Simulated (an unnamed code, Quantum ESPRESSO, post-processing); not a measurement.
# Band line-up of the AlP/BeTe(110) superlattice, 5 + 5 layers, a = 5.473 Å, part 6 of 7

Wanted: the band alignment of the AlP/BeTe(110) superlattice, 5 + 5 layers, a = 5.473 Å.

Quantum ESPRESSO 7.5; plane-wave DFT, LDA, GBRV ultrasoft pseudopotentials; cross-check by the unnamed code with PAW datasets.

So far. Step 3 (Ground state of bulk AlP): The run needed 7 iterations to bring the estimated error under 1e-07 Ry. Step 11 (Ground state of the superlattice): The run needed 12 iterations to bring the estimated error under 1e-07 Ry; the largest force on any atom, held or free, is 3.25 eV/Å.

## Step 14: Projected density of states

Projections on atomic orbitals tell which layers and orbitals hold the states near the zero of energy.

Input file pdos.in:

```
&projwfc
  prefix = 'ab'
  outdir = './out'
  filpdos = 'pdos'
  Emin = 3.351
  Emax = 10.351
  DeltaE = 0.05
  ngauss = 0
  degauss = 0.006
/
```

On the command line:

```bash
$ OMP_NUM_THREADS=1 mpirun -n 4 projwfc.x -in pdos.in > pdos.out
```

Numbers of over 12 decimals in the logs are rounded to 6 here.

The program printed:

```text
[banner, memory and clock lines left out]
Program PROJWFC v.7.5 starts

          URL

     ./out/ab.save/

     IMPORTANT: XC functional enforced from input :
     Exchange-correlation= PZ
                           (   1   1   0   0   0   0   0)
     Any further DFT definition will be discarded
     Please, verify this is what you really want

     Gaussian broadening (read from input): ngauss,degauss=   0    0.006000

     Calling projwave ....
     one sub-group per band group will be used

     linear algebra parallelized on   4 procs

  Problem Sizes
  natomwfc =           85
  nx       =           43
  nbnd     =           54
  nkstot   =           20
  npwx     =         2994
  nkb      =          270

     Atomic states used for projection
     (read from pseudopotential files):

     state #   1: atom   1 (Al ), wfc  1 (l=0 m= 1)
     state #   2: atom   1 (Al ), wfc  2 (l=1 m= 1)
     state #   3: atom   1 (Al ), wfc  2 (l=1 m= 2)
     state #   4: atom   1 (Al ), wfc  2 (l=1 m= 3)
     state #   5: atom   2 (P  ), wfc  1 (l=0 m= 1)
     state #   6: atom   2 (P  ), wfc  2 (l=1 m= 1)
     state #   7: atom   2 (P  ), wfc  2 (l=1 m= 2)
     state #   8: atom   2 (P  ), wfc  2 (l=1 m= 3)
     state #   9: atom   3 (Al ), wfc  1 (l=0 m= 1)
     state #  10: atom   3 (Al ), wfc  2 (l=1 m= 1)
     state #  11: atom   3 (Al ), wfc  2 (l=1 m= 2)
     state #  12: atom   3 (Al ), wfc  2 (l=1 m= 3)
     state #  13: atom   4 (P  ), wfc  1 (l=0 m= 1)
     state #  14: atom   4 (P  ), wfc  2 (l=1 m= 1)
     state #  15: atom   4 (P  ), wfc  2 (l=1 m= 2)
     state #  16: atom   4 (P  ), wfc  2 (l=1 m= 3)
     state #  17: atom   5 (Al ), wfc  1 (l=0 m= 1)
     state #  18: atom   5 (Al ), wfc  2 (l=1 m= 1)
     state #  19: atom   5 (Al ), wfc  2 (l=1 m= 2)
     state #  20: atom   5 (Al ), wfc  2 (l=1 m= 3)
     state #  21: atom   6 (P  ), wfc  1 (l=0 m= 1)
     state #  22: atom   6 (P  ), wfc  2 (l=1 m= 1)
     state #  23: atom   6 (P  ), wfc  2 (l=1 m= 2)
     state #  24: atom   6 (P  ), wfc  2 (l=1 m= 3)
     state #  25: atom   7 (Al ), wfc  1 (l=0 m= 1)
     state #  26: atom   7 (Al ), wfc  2 (l=1 m= 1)
     state #  27: atom   7 (Al ), wfc  2 (l=1 m= 2)
     state #  28: atom   7 (Al ), wfc  2 (l=1 m= 3)
     state #  29: atom   8 (P  ), wfc  1 (l=0 m= 1)
     state #  30: atom   8 (P  ), wfc  2 (l=1 m= 1)
     state #  31: atom   8 (P  ), wfc  2 (l=1 m= 2)
     state #  32: atom   8 (P  ), wfc  2 (l=1 m= 3)
     state #  33: atom   9 (Al ), wfc  1 (l=0 m= 1)
     state #  34: atom   9 (Al ), wfc  2 (l=1 m= 1)
     state #  35: atom   9 (Al ), wfc  2 (l=1 m= 2)
     state #  36: atom   9 (Al ), wfc  2 (l=1 m= 3)
     state #  37: atom  10 (P  ), wfc  1 (l=0 m= 1)
     state #  38: atom  10 (P  ), wfc  2 (l=1 m= 1)
     state #  39: atom  10 (P  ), wfc  2 (l=1 m= 2)
     state #  40: atom  10 (P  ), wfc  2 (l=1 m= 3)
     state #  41: atom  11 (Be ), wfc  1 (l=0 m= 1)
     state #  42: atom  11 (Be ), wfc  2 (l=0 m= 1)
     state #  43: atom  11 (Be ), wfc  3 (l=1 m= 1)
     state #  44: atom  11 (Be ), wfc  3 (l=1 m= 2)
     state #  45: atom  11 (Be ), wfc  3 (l=1 m= 3)
     state #  46: atom  12 (Te ), wfc  1 (l=0 m= 1)
     state #  47: atom  12 (Te ), wfc  2 (l=1 m= 1)
     state #  48: atom  12 (Te ), wfc  2 (l=1 m= 2)
     state #  49: atom  12 (Te ), wfc  2 (l=1 m= 3)
     state #  50: atom  13 (Be ), wfc  1 (l=0 m= 1)
     state #  51: atom  13 (Be ), wfc  2 (l=0 m= 1)
     state #  52: atom  13 (Be ), wfc  3 (l=1 m= 1)
     state #  53: atom  13 (Be ), wfc  3 (l=1 m= 2)
     state #  54: atom  13 (Be ), wfc  3 (l=1 m= 3)
     state #  55: atom  14 (Te ), wfc  1 (l=0 m= 1)
     state #  56: atom  14 (Te ), wfc  2 (l=1 m= 1)
     state #  57: atom  14 (Te ), wfc  2 (l=1 m= 2)
     state #  58: atom  14 (Te ), wfc  2 (l=1 m= 3)
     state #  59: atom  15 (Be ), wfc  1 (l=0 m= 1)
     state #  60: atom  15 (Be ), wfc  2 (l=0 m= 1)
     state #  61: atom  15 (Be ), wfc  3 (l=1 m= 1)
     state #  62: atom  15 (Be ), wfc  3 (l=1 m= 2)
     state #  63: atom  15 (Be ), wfc  3 (l=1 m= 3)
     state #  64: atom  16 (Te ), wfc  1 (l=0 m= 1)
     state #  65: atom  16 (Te ), wfc  2 (l=1 m= 1)
     state #  66: atom  16 (Te ), wfc  2 (l=1 m= 2)
     state #  67: atom  16 (Te ), wfc  2 (l=1 m= 3)
     state #  68: atom  17 (Be ), wfc  1 (l=0 m= 1)
     state #  69: atom  17 (Be ), wfc  2 (l=0 m= 1)
     state #  70: atom  17 (Be ), wfc  3 (l=1 m= 1)
     state #  71: atom  17 (Be ), wfc  3 (l=1 m= 2)
     state #  72: atom  17 (Be ), wfc  3 (l=1 m= 3)
     state #  73: atom  18 (Te ), wfc  1 (l=0 m= 1)
     state #  74: atom  18 (Te ), wfc  2 (l=1 m= 1)
     state #  75: atom  18 (Te ), wfc  2 (l=1 m= 2)
     state #  76: atom  18 (Te ), wfc  2 (l=1 m= 3)
     state #  77: atom  19 (Be ), wfc  1 (l=0 m= 1)
     state #  78: atom  19 (Be ), wfc  2 (l=0 m= 1)
     state #  79: atom  19 (Be ), wfc  3 (l=1 m= 1)
     state #  80: atom  19 (Be ), wfc  3 (l=1 m= 2)
     state #  81: atom  19 (Be ), wfc  3 (l=1 m= 3)
     state #  82: atom  20 (Te ), wfc  1 (l=0 m= 1)
     state #  83: atom  20 (Te ), wfc  2 (l=1 m= 1)
     state #  84: atom  20 (Te ), wfc  2 (l=1 m= 2)
     state #  85: atom  20 (Te ), wfc  2 (l=1 m= 3)

[... projections of each state ...]
Lowdin Charges:

     Atom #   1: total charge =   2.6914, s =  0.8604,
     Atom #   1: total charge =   2.6914, p =  1.8310, pz=  0.5967, px=  0.6046, py=  0.6297,
     Atom #   2: total charge =   5.2535, s =  1.3580,
     Atom #   2: total charge =   5.2535, p =  3.8955, pz=  1.3089, px=  1.2948, py=  1.2918,
     Atom #   3: total charge =   2.6206, s =  0.8566,
     Atom #   3: total charge =   2.6206, p =  1.7640, pz=  0.5885, px=  0.5892, py=  0.5863,
     Atom #   4: total charge =   5.3279, s =  1.3620,
     Atom #   4: total charge =   5.3279, p =  3.9659, pz=  1.3217, px=  1.3221, py=  1.3221,
     Atom #   5: total charge =   2.6129, s =  0.8554,
     Atom #   5: total charge =   2.6129, p =  1.7574, pz=  0.5854, px=  0.5826, py=  0.5894,
     Atom #   6: total charge =   5.3274, s =  1.3621,
     Atom #   6: total charge =   5.3274, p =  3.9653, pz=  1.3277, px=  1.3189, py=  1.3187,
     Atom #   7: total charge =   2.6206, s =  0.8566,
     Atom #   7: total charge =   2.6206, p =  1.7640, pz=  0.5885, px=  0.5892, py=  0.5863,
     Atom #   8: total charge =   5.3279, s =  1.3620,
     Atom #   8: total charge =   5.3279, p =  3.9659, pz=  1.3217, px=  1.3222, py=  1.3221,
     Atom #   9: total charge =   2.6914, s =  0.8604,
     Atom #   9: total charge =   2.6914, p =  1.8310, pz=  0.5967, px=  0.6046, py=  0.6297,
     Atom #  10: total charge =   5.2535, s =  1.3580,
     Atom #  10: total charge =   5.2535, p =  3.8955, pz=  1.3089, px=  1.2948, py=  1.2918,
     Atom #  11: total charge =   4.5118, s =  2.6875,
     Atom #  11: total charge =   4.5118, p =  1.8243, pz=  0.6248, px=  0.6087, py=  0.5908,
     Atom #  12: total charge =   5.4514, s =  1.3970,
     Atom #  12: total charge =   5.4514, p =  4.0545, pz=  1.3447, px=  1.3510, py=  1.3587,
     Atom #  13: total charge =   4.5919, s =  2.6966,
     Atom #  13: total charge =   4.5919, p =  1.8953, pz=  0.6326, px=  0.6277, py=  0.6349,
     Atom #  14: total charge =   5.3754, s =  1.3930,
     Atom #  14: total charge =   5.3754, p =  3.9824, pz=  1.3310, px=  1.3262, py=  1.3252,
     Atom #  15: total charge =   4.6015, s =  2.6981,
     Atom #  15: total charge =   4.6015, p =  1.9034, pz=  0.6381, px=  0.6343, py=  0.6309,
     Atom #  16: total charge =   5.3772, s =  1.3931,
     Atom #  16: total charge =   5.3772, p =  3.9842, pz=  1.3273, px=  1.3274, py=  1.3294,
     Atom #  17: total charge =   4.5919, s =  2.6966,
     Atom #  17: total charge =   4.5919, p =  1.8953, pz=  0.6326, px=  0.6277, py=  0.6349,
     Atom #  18: total charge =   5.3754, s =  1.3930,
     Atom #  18: total charge =   5.3754, p =  3.9824, pz=  1.3310, px=  1.3262, py=  1.3252,
     Atom #  19: total charge =   4.5118, s =  2.6875,
     Atom #  19: total charge =   4.5118, p =  1.8243, pz=  0.6248, px=  0.6087, py=  0.5908,
     Atom #  20: total charge =   5.4514, s =  1.3970,
     Atom #  20: total charge =   5.4514, p =  4.0545, pz=  1.3447, px=  1.3510, py=  1.3587,
     Spilling Parameter:   0.0048
```

This step gave:

- spilling of the projection: 0.0048

The density of states has structure finer than the step of the table below, so its rows give means over 0.25 eV, whole bins alone (the curve runs from -3.00 to 2.30 eV). Peaks (eV: height): -2.750: 19.8, -2.450: 15.7, -1.650: 12.1.

Gaussian width 0.006 Ry; cut where the computed bands begin to run out. Table of density of states by energy, zero at the Fermi level; means over each step:

```
energy (eV)  density of states (states/eV a cell)
      -2.75                                  16.5
      -2.50                                  13.4
      -2.25                                  14.1
      -2.00                                  10.3
      -1.75                                  10.7
      -1.50                                  9.21
      -1.25                                  5.03
      -1.00                                  2.86
      -0.75                                 0.578
      -0.50                                3.3e-4
      -0.25                                     0
       0.00                                     0
       0.25                                     0
       0.50                                0.0556
       0.75                                 0.873
       1.00                                  1.77
       1.25                                  3.32
       1.50                                  4.46
       1.75                                  5.53
       2.00                                  8.38
```

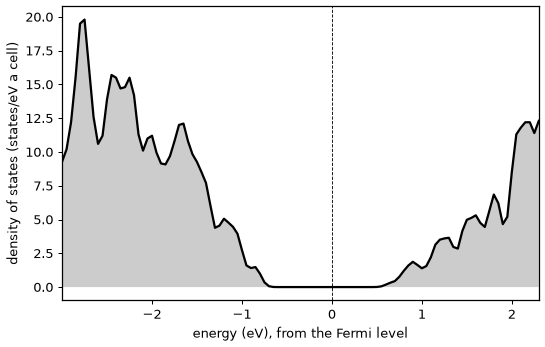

Density of states, plotted against energy.

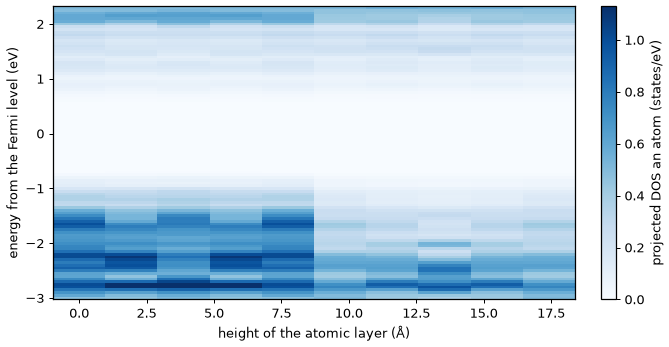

Projected DOS an atom over height of the atomic layer and energy from the Fermi level. Columns are the atomic layers from the bottom up.

Löwdin valence electrons by atom:

```
atom  Löwdin valence electrons (e)
 Al1                          2.69
  P2                          5.25
 Al3                          2.62
  P4                          5.33
 Al5                          2.61
  P6                          5.33
 Al7                          2.62
  P8                          5.33
 Al9                          2.69
 P10                          5.25
Be11                          4.51
Te12                          5.45
Be13                          4.59
Te14                          5.38
Be15                          4.60
Te16                          5.38
Be17                          4.59
Te18                          5.38
Be19                          4.51
Te20                          5.45
```

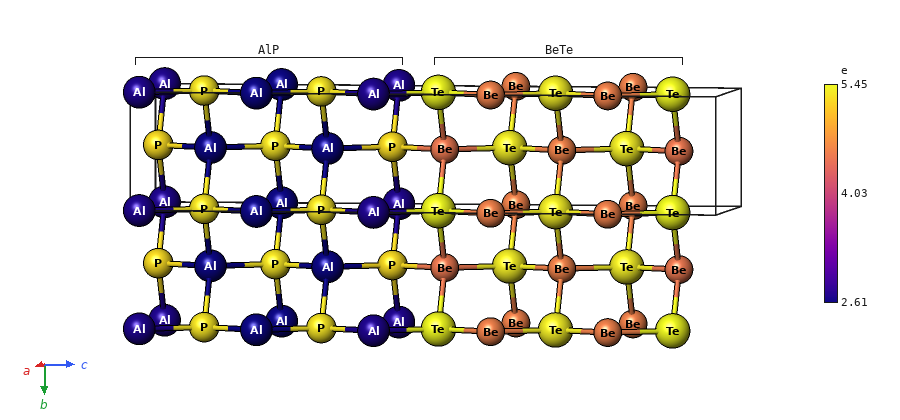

Atoms coloured by Löwdin valence electrons. 1×2×1 cells are drawn. Some periodic images of atoms are drawn too.

The atomic orbitals miss 0.5 % of the occupied states; for empty states the projections can miss much more.

## Step 15: The line-up

Each edge is taken over its own crystal's mean potential and then placed on the mean potential of those layers in the superlattice:

```
crystal  valence top − mean (eV)  conduction bottom − mean (eV)  mean in the superlattice (eV)
    AlP                    3.784                          5.241                          1.740
   BeTe                   -5.291                         -3.671                         10.722
```

Valence offset = (-5.291 + 10.722) − (3.784 + 1.740) = -0.094 eV; conduction offset = 0.069 eV.

## Step 16: The same in the unnamed code of bulk AlP

As a check, the same structure is run in the unnamed code.

Level of this step: plane-wave DFT, LDA, unnamed-code PAW (unnamed code).

Input file input.yaml:

```yaml
crystal:
  lattice:
    - [5.473, 0.0, 0.0]
    - [0.0, 3.8699954134, 0.0]
    - [0.0, 0.0, 3.8699954134]
  atoms:
    - { symbol: Al, position: [0.0, 0.0, 0.0] }
    - { symbol: P, position: [0.25, 0.5, 0.0] }
    - { symbol: Al, position: [0.5, 0.5, 0.5] }
    - { symbol: P, position: [0.75, 0.0, 0.5] }
kpoints:
  mp_grid: { grid: [6, 8, 8] }
hamiltonian:
  xc: lda
scf:
  occupations: { method: fermi_dirac, width: 0.02 }
  convergence: { dr2_threshold: 1.0e-08 }
output:
  eigenvalues: true
checkpoint:
  write: az.a.run
  compress: false
  write_wavefunctions: false
```

On the command line:

```bash
$ dft run input.yaml --threads 4 --pin off --max-ram 8192MiB --backend cpu --events-out ev --progress --plain --runs-dir out
```

The program printed:

```text
[...]
Crystal: 4 atoms, lattice volume = 81.968 Å³
Basis set: ecut = 420 eV, 1611 PW (Γ)
Bands: 12, of which v1, the nominal top of the filled ones, is band 8 counted from 1 (7 counted from 0)
Symmetry: 16 space group operations
[...]
k-points: 60 of 384 (time reversal used)
[...]
SCF iter   1: F=—  HF=-2480.079240 eV  |F-HF|=—  |Δ(HF+E_count)|=         —  Δρ=4.39e-3  dr2=1.68e-2  ethr=1.77e-3  ⟨swp⟩=8.0  Hψ=5971  notcnv=0
[...]
SCF iter   6: F=-2480.073940 eV  HF=-2480.073940 eV  |F-HF|=4.39e-10  |Δ(HF+E_count)|=  2.15e-10  Δρ=6.63e-7  dr2=5.02e-10  ethr=6.25e-11  ⟨swp⟩=4.0  Hψ=2692  notcnv=0
SCF 1 converged in 6 iterations: F = -2480.073940 eV  dr2 = 5.02e-10
[...]
SCF converged after 6 iterations
Free energy (F): -2480.073940 eV
[...]
Internal energy: -2480.073940 eV  (E = F + TS)
E sigma→0 (E₀):  -2480.073940 eV
Fermi energy:    5.530181 eV
[...]
--- Band table (eV; the first three rows and the last of 60) ---
  k-point 0: bands = [... 4 lower, 2.6970, 4.7968, 4.7968, 4.7968, 6.2576, 7.1313, 7.8422, 9.2626]
  k-point 1: bands = [... 4 lower, 2.7923, 3.9685, 4.5176, 4.7698, 6.6314, 7.8717, 8.3870, 9.2390]
  k-point 2: bands = [... 4 lower, 2.5844, 3.0665, 3.7823, 4.6529, 7.1079, 8.8711, 9.3859, 9.6905]
  k-point 59: bands = [... 4 lower, 1.6149, 1.6149, 1.9724, 1.9724, 9.0125, 9.0125, 10.6001, 10.6001]
```

Wall time 1.5 s (4 threads); peak memory 0.41 GiB; 5.5 s of CPU time.

Numbers from this step:

| Item | Value |
| --- | --- |
| free energy | -2480.0739 eV |
| Fermi energy | 5.530 eV |
| gap by band count | 1.461 eV |
| symmetry operations | 16 |

## Step 17: The same in the unnamed code of bulk BeTe

input.yaml, the sections that differ from step 16:

```yaml
crystal:
  lattice:
    - [5.473, 0.0, 0.0]
    - [0.0, 3.8699954134, 0.0]
    - [0.0, 0.0, 3.8699954134]
  atoms:
    - { symbol: Be, position: [0.0, 0.0, 0.0] }
    - { symbol: Te, position: [0.25, 0.5, 0.0] }
    - { symbol: Be, position: [0.5, 0.5, 0.5] }
    - { symbol: Te, position: [0.75, 0.0, 0.5] }
checkpoint:
  write: az.b.run
  compress: false
  write_wavefunctions: false
# kpoints, hamiltonian, scf, output: as in step 16
```

The program printed:

```text
[...]
Crystal: 4 atoms, lattice volume = 81.968 Å³
Basis set: ecut = 420 eV, 1611 PW (Γ)
Bands: 22, of which v1, the nominal top of the filled ones, is band 18 counted from 1 (17 counted from 0)
Symmetry: 16 space group operations
[...]
k-points: 60 of 384 (time reversal used)
[...]
SCF iter   1: F=—  HF=-13832.274898 eV  |F-HF|=—  |Δ(HF+E_count)|=         —  Δρ=4.95e-3  dr2=1.49e-2  ethr=1.77e-3  ⟨swp⟩=7.1  Hψ=7149  notcnv=0
[...]
SCF iter   7: F=-13832.269324 eV  HF=-13832.269324 eV  |F-HF|=1.72e-9  |Δ(HF+E_count)|=   3.37e-9  Δρ=1.32e-6  dr2=1.85e-9  ethr=2.78e-11  ⟨swp⟩=3.5  Hψ=3548  notcnv=0
SCF 1 converged in 7 iterations: F = -13832.269324 eV  dr2 = 1.85e-9
[...]
SCF converged after 7 iterations
Free energy (F): -13832.269324 eV
[...]
Internal energy: -13832.269324 eV  (E = F + TS)
E sigma→0 (E₀):  -13832.269324 eV
Fermi energy:    9.186315 eV
[...]
--- Band table (eV; the first three rows and the last of 60) ---
  k-point 0: bands = [... 14 lower, 5.3787, 8.3465, 8.3465, 8.3465, 10.0253, 10.9135, 11.8925, 11.8925]
  k-point 1: bands = [... 14 lower, 5.4959, 7.4222, 7.8855, 8.2793, 10.4198, 11.6150, 12.0140, 12.0653]
  k-point 2: bands = [... 14 lower, 5.8353, 5.8751, 6.8894, 8.0407, 10.8782, 12.3838, 12.3891, 12.9409]
  k-point 59: bands = [... 14 lower, 4.1730, 4.1730, 4.7078, 4.7078, 13.6175, 13.6175, 13.8044, 13.8044]
```

Run time: 2.3 s. Hardware: 4 threads; peak memory 0.39 GiB; 8.5 s of CPU time.

Read from the output:

- free energy: -13832.2693 eV
- Fermi energy: 9.186 eV
- gap by band count: 1.679 eV

## Step 18: Offsets by the unnamed code's align-bands

Level of this step: band offsets by dft align-bands; plane-wave DFT, LDA, unnamed-code PAW (unnamed code).

Input file align.yaml:

```yaml
offset:
  left:
    bulk: { run: az.a.run }
    window: [1.934997706717, 5.804993120151]
    period: 3.869995413434
  right:
    bulk: { run: az.b.run }
    window: [11.6099862403, 15.47998165374]
    period: 3.869995413434
  interface: { run: relax.run, axis: 3 }
```

On the command line:

```bash
$ dft align-bands align.yaml -- --threads 4 --pin off
```

The program printed:

```text
valence offset -0.077 eV, conduction offset +0.141 eV (right less left)
  left: levels by lda on the potential of lda; from 1.93 to 5.80 Å its average varies by 0.0078 eV and climbs by +0.0000; the bulk's density to 0.00 %
  right: levels by lda on the potential of lda; from 11.61 to 15.48 Å its average varies by 0.0088 eV and climbs by -0.0000; the bulk's density to 0.00 %
  line-up +1.1330 eV
```

Elapsed: 13 s, on 4 threads.

Read from the output:

* valence offset: -0.07722 eV
* conduction offset: 0.1408 eV
* step of the mean potential: 1.133 eV
* first crystal's valence top on the superlattice's zero: 6.612 eV
* first crystal's conduction bottom on that zero: 8.073 eV
* second crystal's valence top on the superlattice's zero: 6.535 eV
* second crystal's conduction bottom on that zero: 8.214 eV

The step of the mean potential differs from pw.x's, since each set of potentials has its own local parts; only the offsets compare.

## Step 19: All levels side by side

All levels:

```
                level  valence offset (eV)  conduction offset (eV)  CPU time (s)
QE LDA GBRV ultrasoft             -0.09362                 0.06938             -
      unnamed LDA PAW             -0.07722                  0.1408         112.9
```

The times are CPU seconds on a shared host, for the superlattice and both crystals; the unnamed code's time holds its run of the superlattice.

(Continued in part 7 of 7.)

[Logs are printed without paths, hosts, clocks, repeated set-up lines and the standing remarks that a program may print on its own settings, such as how far it seeks lower states.]

[Hosts, paths, dates, database ids (printed as entryN), source tags and the programs' standing remarks are cut or masked in the printed files.]

[Maps of the electrostatic potential energy from the unnamed code leave out the sawtooth potential of an applied field or a dipole correction, so their vacuum need not be flat; planar profiles and work functions include it.]
